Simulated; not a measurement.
## Dielectric response of RbBr (001) films

Aim: the electronic and static ε of rocksalt RbBr (001) from films of several thicknesses in a field.

Program: an electronic-structure code. Level of theory: plane-wave DFT, PBE, built-in PAW (set soft_1); PAW set soft_1, in the first sound run; inputs show where later runs differ. Results are calculated unless marked as measured.

## 1. Starting point

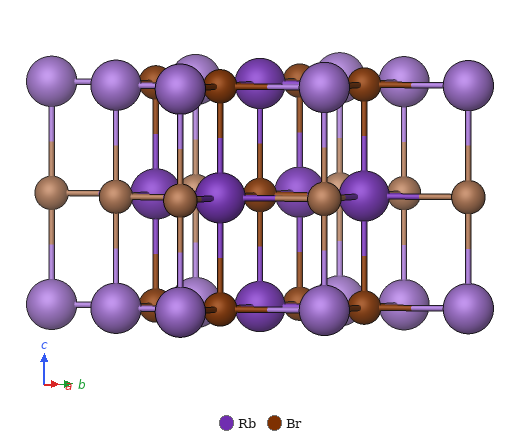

The starting structure, seen from the side, with the c axis up (rubidium purple, bromine brown). Some periodic images of atoms are drawn too.

The cell holds 6 atoms: 3 Rb and 3 Br. Its edges and angles: a = 4.872 Å, b = 4.872 Å, c = 24.890 Å, α = 90.0°, β = 90.0°, γ = 90.0°. It derives from RbBr (rocksalt RbBr). Vacuum lies along c.

## 2. Relaxing the film, 6 atoms, units 3

The structure is relaxed first, because levels and dipoles at a surface follow the positions of the outer atoms.

input.yaml

```yaml
crystal:
  lattice:
    - [4.87196572, 0.0, 0.0]
    - [0.0, 4.87196572, 0.0]
    - [0.0, 0.0, 24.89]
  atoms:
    - { symbol: Rb, position: [0.5, 0.5, 0.3615910004] }
    - { symbol: Br, position: [0.0, 0.0, 0.3615910004] }
    - { symbol: Rb, position: [0.0, 0.0, 0.5] }
    - { symbol: Br, position: [0.5, 0.5, 0.5] }
    - { symbol: Rb, position: [0.5, 0.5, 0.6384089996] }
    - { symbol: Br, position: [0.0, 0.0, 0.6384089996] }
kpoints:
  mp_grid: { grid: [6, 6, 1] }
hamiltonian:
  xc: pbe
  pseudopotentials: { kind: paw, paw: { folder: soft_1 } }
scf:
  occupations: { method: fixed }
  convergence: { dr2_threshold: 1.0e-09 }
efield:
  axis: 3
  dipole_correction: true
  ramp_position: 0.97
  ramp_width: 0.06
relax:
  f_tol: 0.003
  max_steps: 100
output:
  write_potential: true
  write_density: true
  volumetric_format: npy
```

On the command line:

```bash
$ dft run input.yaml --threads 4 --pin off --max-ram 8192MiB --backend cpu --events-out ev --progress --plain --runs-dir out
```

Numbers of over 12 decimals in the logs are rounded to 6 here.

Output:

```text
Engine: dft, aarch64-unknown-linux-gnu
Pseudopotentials: kind: paw
Pseudopotential: Rb, paw, valence charge 9, recommended cutoff 420 eV (normal), soft_1/Rb.paw
Pseudopotential: Br, paw, valence charge 7, recommended cutoff 420 eV (normal), soft_1/Br.paw
Functional definition: PBE
  parameter kappa = 0.804
  parameter beta = 0.066725
  exchange = pbe_x(kappa = kappa, mu = beta*pi^2/3)
  correlation = pbe_c(beta = beta)
Crystal: 6 atoms, lattice volume = 590.790 Å³
Basis set: ecut = 420 eV, 11543 PW (Γ), exchange–correlation on 72×72×360 points (8 copies of the dense FFT grid, shifted against one another)
Bands: 30, of which v1, the nominal top of the filled ones, is band 24 counted from 1 (23 counted from 0)
Symmetry: 8 space group operations
k-points: 10 of 36
Non-local potential: Rb, projectors of the file, l = 0: 3, l = 1: 2, l = 2: 2
Non-local potential: Br, projectors of the file, l = 0: 2, l = 1: 2, l = 2: 2
PAW form: soft (Blöchl's): semilocal exchange-correlation on the pseudo side does not see the compensation charge
PAW one-centre angular grid: Rb, 110 points (default); XC on 64 Gauss nodes
PAW one-centre angular grid: Br, 110 points (default); XC on 64 Gauss nodes
Initial density: superposition of atomic densities (neutral atoms: chi_scale 0, normalization atom)
Initial wavefunctions: pseudopotential atomic-orbital guess
Functional: x = pbe(κ = 0.804, μ = 0.219515), c = pbe(β = 0.066725)
SCF iter   1: F=—  HF=-18163.130630 eV  |F-HF|=—  |Δ(HF+E_count)|=         —  Δρ=1.29e-2  dr2=3.25e0  ethr=3.10e-3  p=0.000 e·Å  D=3.16e-14 V/Å  ΔV_dip=-0.00 eV  dr2_dipole=8.86e-9  V_vac-E_F(+/−)=8.75/8.75 eV  ⟨swp⟩=5.6  Hψ=1168  notcnv=0  defer=32
efield: sawtooth ramp at fractional position 0.9700 (set: `efield.ramp_position`, or a place that a band, a saddle search or an elastic batch's reference lends), width 0.0600; the density the first Hamiltonian is built on has a dipole p = 0.000 e·Å; the dipole correction subtracts the counter field D = 3.16e-14 V/Å, which shifts the + side's vacuum level by -0.00 eV against the − side's; the planar-averaged density in the ramp window peaks in size at 5.6e-8 e/Å³
preconditioner: auto → Resta (q_TF=auto, 1.796 Å⁻¹)  ε∞=1.6  [insulator: Δε(μ)=5.184 eV  Ē_g=12.308 eV  n_scr=50 (ndim 8)  ℏωp=9.9 eV  f_vac=0.524  ε∞_Penn≈1.6  vacuum switching on, ρ_ref=1.1e-2 e/Å³]
SCF iter   2: F=—  HF=-18162.029971 eV  |F-HF|=—  |Δ(HF+E_count)|=    1.10e0  Δρ=4.84e-3  dr2=2.83e-1  ethr=3.10e-3  p=0.000 e·Å  D=2.46e-5 V/Å  ΔV_dip=-0.00 eV  dr2_dipole=3.31e-9  V_vac-E_F(+/−)=6.74/6.74 eV  ⟨swp⟩=2.6  Hψ=640  notcnv=0  defer=32
density mixer auto → msr1: gapped (density of states about μ 0.00 of a free-electron gas's, 50 screened modes)
SCF iter   3: F=—  HF=-18162.013294 eV  |F-HF|=—  |Δ(HF+E_count)|=   1.67e-2  Δρ=2.13e-3  dr2=3.69e-2  ethr=5.90e-4  p=0.000 e·Å  D=2.81e-6 V/Å  ΔV_dip=-0.00 eV  dr2_dipole=1.55e-12  V_vac-E_F(+/−)=6.04/6.04 eV  ⟨swp⟩=2.6  Hψ=491  notcnv=0  defer=38
SCF iter   4: F=—  HF=-18162.023387 eV  |F-HF|=—  |Δ(HF+E_count)|=   1.01e-2  Δρ=2.21e-4  dr2=6.86e-4  ethr=7.69e-5  p=0.000 e·Å  D=5.40e-6 V/Å  ΔV_dip=-0.00 eV  dr2_dipole=8.59e-10  V_vac-E_F(+/−)=5.73/5.73 eV  ⟨swp⟩=3.6  Hψ=502  notcnv=0  defer=40
SCF iter   5: F=—  HF=-18162.023472 eV  |F-HF|=—  |Δ(HF+E_count)|=   8.50e-5  Δρ=9.14e-5  dr2=7.61e-5  ethr=1.43e-6  p=-0.000 e·Å  D=-4.16e-6 V/Å  ΔV_dip=0.00 eV  dr2_dipole=2.67e-10  V_vac-E_F(+/−)=5.74/5.74 eV  ⟨swp⟩=2.7  Hψ=526  notcnv=0  defer=40
SCF iter   6: F=—  HF=-18162.023492 eV  |F-HF|=—  |Δ(HF+E_count)|=   2.04e-5  Δρ=2.59e-5  dr2=4.61e-6  ethr=1.58e-7  p=0.000 e·Å  D=2.95e-7 V/Å  ΔV_dip=-0.00 eV  dr2_dipole=5.18e-13  V_vac-E_F(+/−)=5.74/5.74 eV  ⟨swp⟩=2.1  Hψ=492  notcnv=0  defer=39
SCF iter   7: F=—  HF=-18162.023558 eV  |F-HF|=—  |Δ(HF+E_count)|=   6.54e-5  Δρ=6.80e-6  dr2=3.47e-7  ethr=9.61e-9  p=-0.000 e·Å  D=-3.20e-7 V/Å  ΔV_dip=0.00 eV  dr2_dipole=2.16e-12  V_vac-E_F(+/−)=5.74/5.74 eV  ⟨swp⟩=2.0  Hψ=508  notcnv=0  defer=38
SCF iter   8: F=—  HF=-18162.023558 eV  |F-HF|=—  |Δ(HF+E_count)|=   1.34e-7  Δρ=1.48e-6  dr2=9.30e-9  ethr=7.23e-10  p=0.000 e·Å  D=8.28e-8 V/Å  ΔV_dip=-0.00 eV  dr2_dipole=1.17e-13  V_vac-E_F(+/−)=5.74/5.74 eV  ⟨swp⟩=2.1  Hψ=492  notcnv=0  defer=38
SCF iter   9: F=-18162.023558 eV  HF=-18162.023558 eV  |F-HF|=2.18e-11  |Δ(HF+E_count)|=   1.59e-8  Δρ=2.14e-7  dr2=2.12e-10  ethr=2.08e-12  p=-0.000 e·Å  D=-1.46e-7 V/Å  ΔV_dip=0.00 eV  dr2_dipole=3.50e-13  V_vac-E_F(+/−)=5.74/5.74 eV  ⟨swp⟩=8.0  Hψ=1975  notcnv=0
SCF 1 converged in 9 iterations: F = -18162.023558 eV  dr2 = 2.12e-10
  greatest PAW one-centre occupation: 0.973 electrons in one spin orbital (limit 2), on the Rb atom at site 2 (counted from 0), in its partial waves of l = 0
relax step   1: F+E_penalty+E_count = -18162.02355794 eV  Δ(F+E_penalty+E_count) = +0.000e0 eV  max|allowed force component| = 7.916e-2 eV/Å  Δτ_max = 0.0000 Å  (9 SCF iters, accepted)
Initial density: handed on by an earlier stage of this run
Initial wavefunctions: those handed on with the density
iter 1 solved again at ethr=1.01e-5 eV; its pass at ethr=3.10e-3 eV (dr2=4.84e-3 eV) is discarded
SCF iter   1: F=—  HF=-18162.029351 eV  |F-HF|=—  |Δ(HF+E_count)|=         —  Δρ=3.86e-4  dr2=4.91e-3  ethr=1.01e-5  p=-0.000 e·Å  D=-1.46e-7 V/Å  ΔV_dip=0.00 eV  dr2_dipole=9.09e-13  V_vac-E_F(+/−)=5.74/5.74 eV  ⟨swp⟩=2.4  Hψ=983  notcnv=0  defer=40
efield: sawtooth ramp at fractional position 0.9700 (set: `efield.ramp_position`, or a place that a band, a saddle search or an elastic batch's reference lends), width 0.0600; the density the first Hamiltonian is built on has a dipole p = -0.000 e·Å; the dipole correction subtracts the counter field D = -1.46e-7 V/Å, which shifts the + side's vacuum level by +0.00 eV against the − side's; the planar-averaged density in the ramp window peaks in size at 6.9e-8 e/Å³
preconditioner: auto → Resta (q_TF=auto, 1.796 Å⁻¹)  ε∞=1.7  [insulator: Δε(μ)=4.260 eV  Ē_g=11.858 eV  n_scr=50 (ndim 8)  ℏωp=9.9 eV  f_vac=0.568  ε∞_Penn≈1.7  vacuum switching on, ρ_ref=1.0e-2 e/Å³]
SCF iter   2: F=—  HF=-18162.028034 eV  |F-HF|=—  |Δ(HF+E_count)|=   1.32e-3  Δρ=1.72e-4  dr2=2.02e-4  ethr=1.01e-5  p=0.000 e·Å  D=9.39e-8 V/Å  ΔV_dip=-0.00 eV  dr2_dipole=9.27e-15  V_vac-E_F(+/−)=5.79/5.79 eV  ⟨swp⟩=3.3  Hψ=413  notcnv=0  defer=40  κ⁻¹=1.0e0(r=1)
density mixer auto → broyden: gapped, where msr1 would fit the directions that read negative (density of states about μ 0.00 of a free-electron gas's, 50 screened modes)
[...]
density mixer auto → broyden: gapped, where msr1 would fit the directions that read negative (density of states about μ 0.00 of a free-electron gas's, 50 screened modes)
SCF iter   3: F=—  HF=-18162.029645 eV  |F-HF|=—  |Δ(HF+E_count)|=   1.88e-5  Δρ=7.38e-5  dr2=3.91e-5  ethr=4.08e-7  p=-0.000 e·Å  D=-9.13e-8 V/Å  ΔV_dip=0.00 eV  dr2_dipole=7.48e-15  V_vac-E_F(+/−)=5.82/5.82 eV  ⟨swp⟩=2.5  Hψ=439  notcnv=0  defer=40  κ⁻¹=1.8e-2(r=2)
SCF iter   4: F=—  HF=-18162.029659 eV  |F-HF|=—  |Δ(HF+E_count)|=   1.40e-5  Δρ=1.34e-5  dr2=9.56e-7  ethr=8.15e-8  p=-0.000 e·Å  D=-6.15e-8 V/Å  ΔV_dip=0.00 eV  dr2_dipole=7.00e-14  V_vac-E_F(+/−)=5.81/5.81 eV  ⟨swp⟩=2.9  Hψ=467  notcnv=0  defer=40  κ⁻¹=5.5e-4(r=3)
SCF iter   5: F=—  HF=-18162.029704 eV  |F-HF|=—  |Δ(HF+E_count)|=   4.45e-5  Δρ=4.04e-6  dr2=6.01e-8  ethr=1.99e-9  p=-0.000 e·Å  D=-1.58e-7 V/Å  ΔV_dip=0.00 eV  dr2_dipole=2.83e-14  V_vac-E_F(+/−)=5.81/5.81 eV  ⟨swp⟩=2.2  Hψ=495  notcnv=0  defer=28  κ⁻¹=3.1e-5(r=4)
SCF iter   6: F=—  HF=-18162.029704 eV  |F-HF|=—  |Δ(HF+E_count)|=   8.21e-8  Δρ=8.83e-7  dr2=3.00e-9  ethr=1.25e-10  p=-0.000 e·Å  D=-1.02e-7 V/Å  ΔV_dip=0.00 eV  dr2_dipole=3.12e-15  V_vac-E_F(+/−)=5.81/5.81 eV  ⟨swp⟩=2.0  Hψ=487  notcnv=0  defer=29  κ⁻¹=2.8e-6(r=5)
SCF iter   7: F=-18162.029704 eV  HF=-18162.029704 eV  |F-HF|=4.98e-10  |Δ(HF+E_count)|=   6.29e-9  Δρ=2.22e-7  dr2=2.90e-10  ethr=2.08e-12  p=-0.000 e·Å  D=-1.19e-7 V/Å  ΔV_dip=0.00 eV  dr2_dipole=6.76e-17  V_vac-E_F(+/−)=5.81/5.81 eV  ⟨swp⟩=7.6  Hψ=1766  notcnv=0
SCF 3 converged in 7 iterations: F = -18162.029704 eV  dr2 = 2.90e-10
relax step   3: F+E_penalty+E_count = -18162.02970366 eV  Δ(F+E_penalty+E_count) = -1.647e-3 eV  max|allowed force component| = 3.529e-3 eV/Å  Δτ_max = 0.0379 Å  (7 SCF iters, accepted)
SCF iter   1: F=—  HF=-18162.029686 eV  |F-HF|=—  |Δ(HF+E_count)|=         —  Δρ=4.53e-5  dr2=5.20e-5  ethr=1.03e-6  p=-0.000 e·Å  D=-1.19e-7 V/Å  ΔV_dip=0.00 eV  dr2_dipole=4.05e-13  V_vac-E_F(+/−)=5.81/5.81 eV  ⟨swp⟩=3.0  Hψ=587  notcnv=0  defer=40
efield: sawtooth ramp at fractional position 0.9700 (set: `efield.ramp_position`, or a place that a band, a saddle search or an elastic batch's reference lends), width 0.0600; the density the first Hamiltonian is built on has a dipole p = -0.000 e·Å; the dipole correction subtracts the counter field D = -1.19e-7 V/Å, which shifts the + side's vacuum level by +0.00 eV against the − side's; the planar-averaged density in the ramp window peaks in size at 3.0e-8 e/Å³
preconditioner: auto → Resta (q_TF=auto, 1.796 Å⁻¹)  ε∞=1.7  [insulator: Δε(μ)=4.251 eV  Ē_g=11.891 eV  n_scr=50 (ndim 8)  ℏωp=9.9 eV  f_vac=0.564  ε∞_Penn≈1.7  vacuum switching on, ρ_ref=1.0e-2 e/Å³]
SCF iter   2: F=—  HF=-18162.029674 eV  |F-HF|=—  |Δ(HF+E_count)|=   1.19e-5  Δρ=1.94e-5  dr2=2.52e-6  ethr=1.08e-7  p=0.000 e·Å  D=4.14e-8 V/Å  ΔV_dip=-0.00 eV  dr2_dipole=4.88e-14  V_vac-E_F(+/−)=5.82/5.82 eV  ⟨swp⟩=2.0  Hψ=454  notcnv=0  defer=39  κ⁻¹=1.0e0(r=1)
density mixer auto → broyden: gapped, where msr1 would fit the directions that read negative (density of states about μ 0.00 of a free-electron gas's, 50 screened modes)
SCF iter   3: F=—  HF=-18162.029722 eV  |F-HF|=—  |Δ(HF+E_count)|=   4.83e-5  Δρ=8.39e-6  dr2=5.02e-7  ethr=5.25e-9  p=-0.000 e·Å  D=-1.73e-8 V/Å  ΔV_dip=0.00 eV  dr2_dipole=3.90e-14  V_vac-E_F(+/−)=5.82/5.82 eV  ⟨swp⟩=2.2  Hψ=480  notcnv=0  defer=20  κ⁻¹=1.8e-2(r=2)
SCF iter   4: F=—  HF=-18162.029722 eV  |F-HF|=—  |Δ(HF+E_count)|=   2.53e-7  Δρ=1.51e-6  dr2=1.25e-8  ethr=1.05e-9  p=0.000 e·Å  D=6.20e-8 V/Å  ΔV_dip=-0.00 eV  dr2_dipole=5.40e-15  V_vac-E_F(+/−)=5.81/5.81 eV  ⟨swp⟩=2.8  Hψ=472  notcnv=0  defer=23  κ⁻¹=4.9e-4(r=3)
SCF iter   5: F=-18162.029722 eV  HF=-18162.029722 eV  |F-HF|=1.16e-9  |Δ(HF+E_count)|=   1.18e-8  Δρ=4.48e-7  dr2=7.22e-10  ethr=2.08e-12  p=0.000 e·Å  D=3.68e-8 V/Å  ΔV_dip=-0.00 eV  dr2_dipole=6.33e-16  V_vac-E_F(+/−)=5.81/5.81 eV  ⟨swp⟩=8.5  Hψ=2002  notcnv=0
SCF 4 converged in 5 iterations: F = -18162.029722 eV  dr2 = 7.22e-10
relax step   4: F+E_penalty+E_count = -18162.02972231 eV  Δ(F+E_penalty+E_count) = -1.866e-5 eV  max|allowed force component| = 1.706e-4 eV/Å  Δτ_max = 0.0044 Å  (5 SCF iters, accepted)
NSCF: frozen V_eff on 10 k-points
the band table was solved once a step of the walk had ended and its energy, with any forces and stress, was formed, with the checks that follow a solve (2093 applications of the Hamiltonian). They found nothing against the state; the energy, forces and stress were not computed again (output.eigenvalues in the input reference)
WARN: The output density's exchange-correlation potential varies sharply where the density is thin. Do not read a vacuum level from v_tot or v_xc, or from such a field of the output density. On a cell that repeats whose density bears no net charge and no dipole along the vacuum's axis use v_es (v_loc + v_h of the components); under efield.dipole_correction with no amplitude use v_es + v_field, which holds any externa [...]
SCF converged after 5 iterations
Stability not checked: this state was not tested for a lower state beside it, because the mixer in use, unlike msr1, does not test its closes by its own steps (another_mixer; see scf.mixing.algorithm and scf.lower_state_search)
Free energy (F): -18162.029722 eV
Harris-Foulkes:  -18162.029722 eV  (|F-HF|=1.16e-9)
Internal energy: -18162.029722 eV  (E = F + TS)
E sigma→0 (E₀):  -18162.029722 eV
Fermi energy:    -2.885642 eV
Dipole field:    D = 0.000000 V/Å  (p = 0.000000 e·Å, saw-weighted, corrected)
Work function:   Φ+ = 5.8146 eV   Φ− = 5.8146 eV
Levels:          The Fermi level and band energies are counted from a zero that moves with the ramp; work functions are not
--- Per-component energies (eV) ---
  E_band       = -524.028160
  E_kinetic    = 939.758019
  E_local      = -15337.378538  (includes V_loc(G=0)·N_el)
  E_nonlocal   = 716.202747
  E_hartree    = 7005.588427
  E_xc         = -965.785931
  E_vxc        = -717.793924  (∫ρ·V_xc dr)
  E_paw        = -14807.721772  (= ΣΔE_a)
  E_vpaw       = -135.992390  (= ΣTr[D̂ρ^β])
  E_aug_tail   = -0.000054  (compensation charges beyond the density's cutoff)
  E_efield     = 0.000000  (sawtooth field / dipole correction)
  E_vefield    = -0.000000  (∫n·V_field dr)
  E_ewald      = 4287.307380
  E_smearing   = -0.000000  (= −TS)
  E_closure    = -0.000000  (closes the sum)
  Σ components = -18162.029722   (vs F -18162.029722, Δ=0.00e0)
--- Forces (eV/Å), atoms counted from 1 ---
  atom   1  Rb     0.00000000     0.00000000    -0.00008965
  atom   2  Br     0.00000000     0.00000000    -0.00017049
  atom   3  Rb     0.00000000     0.00000000    -0.00000021
  atom   4  Br    -0.00000000     0.00000000     0.00000028
  atom   5  Rb     0.00000000     0.00000000     0.00008941
  atom   6  Br    -0.00000000     0.00000000     0.00017061
  max |Σ_I F_I| component: 5.34e-8 eV/Å
--- Band table (eV; the first three rows and the last of 10) ---
  k-point 0: bands = [... 20 lower, -2.9062, -2.9062, -2.8856, -2.8856, 1.3666, 1.8448, 2.5899, 2.8362, ... 2 higher]
  k-point 1: bands = [... 20 lower, -3.0767, -2.9853, -2.9704, -2.9540, 1.7195, 2.1047, 2.8096, 3.1628, ... 2 higher]
  k-point 2: bands = [... 20 lower, -3.1068, -3.0937, -3.0845, -3.0213, 2.4940, 2.7000, 3.3507, 3.8333, ... 2 higher]
  k-point 9: bands = [... 20 lower, -3.1022, -3.1022, -3.0793, -2.9431, 2.9683, 2.9683, 3.8310, 3.8310, ... 2 higher]
--- Relaxed structure (4 steps of the walk, 4 accepted, 0 SCFs on fresh bases) ---
  F+E_penalty+E_count = -18162.02972231 eV   max|allowed force component| = 1.706e-4 eV/Å
  atoms:
    - { symbol: Rb, position: [0.5, 0.5, 0.360070] }
    - { symbol: Br, position: [0, 0.0, 0.358307] }
    - { symbol: Rb, position: [0, 0.0, 0.500000] }
    - { symbol: Br, position: [0.5, 0.5, 0.500000] }
    - { symbol: Rb, position: [0.5, 0.5, 0.639930] }
    - { symbol: Br, position: [0, 0.0, 0.641693] }
```

It took 14 s on 4 threads of Arm Neoverse V1, shared host; peak memory 0.82 GiB.

Relaxation path:

```csv
step,energy less that of the first step (eV),largest force component (eV/Å)
1,0.0000,0.0792
2,-0.0045,0.0337
3,-0.0061,0.0035
4,-0.0062,0.0002
```

Forces are held to the 8 operations that the run works with; a distortion that breaks them can't arise in this run.

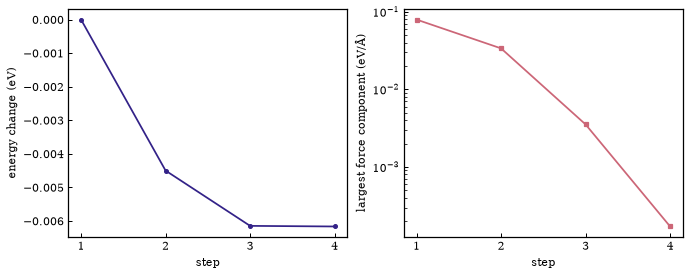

Energy and largest force along the relaxation.

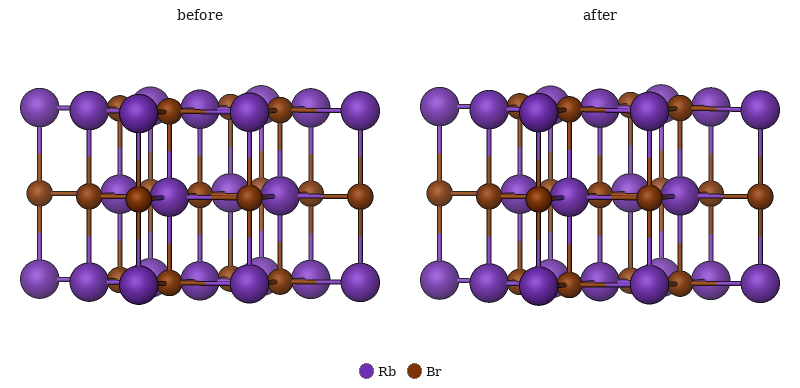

The structure before and after the relaxation, drawn at the same scale.

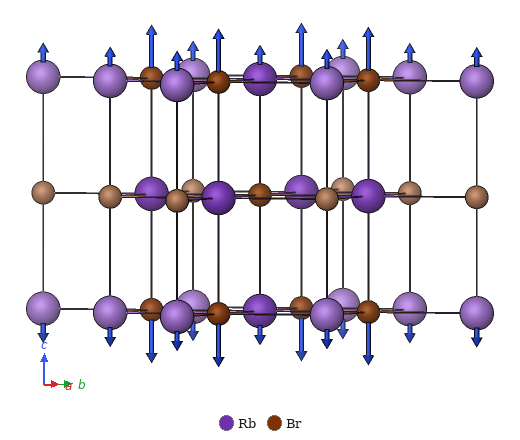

Displacements in the relaxation, exaggerated; the longest in the cell stands for 0.08 Å. Some periodic images of atoms are drawn too.

The atoms that moved most (Å):

```csv
atom,dx,dy,dz,length
Br2,0.000,0.000,-0.082,0.082
Br6,0.000,0.000,0.082,0.082
Rb5,0.000,0.000,0.038,0.038
Rb1,0.000,0.000,-0.038,0.038
```

The relaxed structure:

```xyz
6
Lattice="4.8720 0.0000 0.0000 0.0000 4.8720 0.0000 0.0000 0.0000 24.8900" Properties=species:S:1:pos:R:3
Rb    2.4360    2.4360    8.9621
Br    0.0000    0.0000    8.9183
Rb    0.0000    0.0000   12.4450
Br    2.4360    2.4360   12.4450
Rb    2.4360    2.4360   15.9279
Br    0.0000    0.0000   15.9717
```

Numbers from this step:

| Property | Result |
| --- | --- |
| gap on the k-mesh | 4.252 eV |
| dipole along the normal | 5.57e-8 e·Å |
| ionisation energy, upper face | 5.815 eV |
| electron affinity, upper face | 1.562 eV |

Running mean over 3.445 Å of the planar mean; the ramp of the sawtooth is left out. Electron's electrostatic potential energy less the highest filled level against z:

```csv
z (Å),electron's electrostatic potential energy less the highest filled level (eV)
4,5.81
6,5.71
8,0.503
10,0.221
12,0.130
14,0.359
16,0.155
18,4.38
20,5.81
```

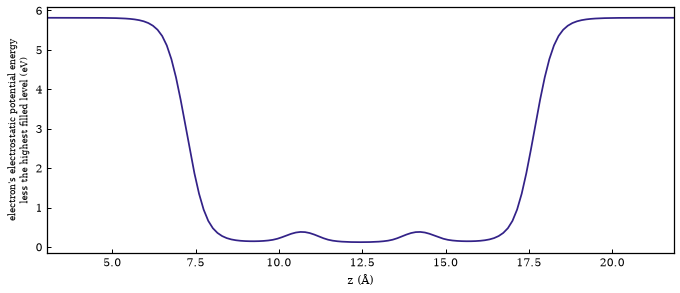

Electron's electrostatic potential energy less the highest filled level against z.

The relaxation took 4 steps and lowered the energy by 0.0062 eV; the largest force on the free atoms ends at 1.7e-4 eV/Å.

The gap is 4.25 eV, with the valence edge 5.81 eV and the conduction edge 1.56 eV under the upper vacuum level.

(Part 1 of 5 ends here.)

[Logs are printed without paths, hosts, clocks, repeated set-up lines and the standing remarks that a program may print on its own settings, such as how far it seeks lower states.]

[Hosts, paths, dates, database ids (printed as entryN), source tags and the programs' standing remarks are cut or masked in the printed files.]

[Maps of the electrostatic potential energy from the program leave out the sawtooth potential of an applied field or a dipole correction, so their vacuum need not be flat; planar profiles and work functions include it.]
